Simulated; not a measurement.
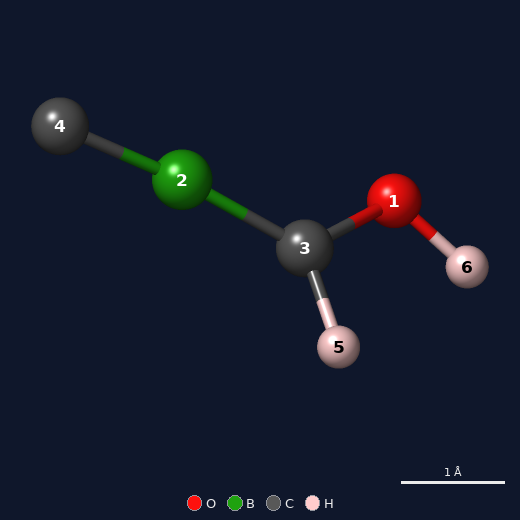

The view is orthographic, and the bar gives the scale. Charge −1, singlet. Computed geometry: PBE0-D4/def2-TZVPD optimisation. No frequency run is at hand to confirm it as a minimum.

Give an XYZ file in the frame of the picture: x to the right, y up, z towards the viewer, origin at the mean of the atomic positions.

```xyz
6
C2H2BO
O    1.00   0.27  -0.94
B   -1.06   0.47   0.48
C    0.13  -0.20   0.03
C   -2.25   0.99   1.02
H    0.46  -1.16   0.45
H    1.71  -0.38  -1.04
```

The PBE0-D4/def2-TZVPD run behind this (6 atoms in its input) took 21 s (wall time) on 2 threads of Arm Neoverse V2. The host was shared, and the program was a development build.
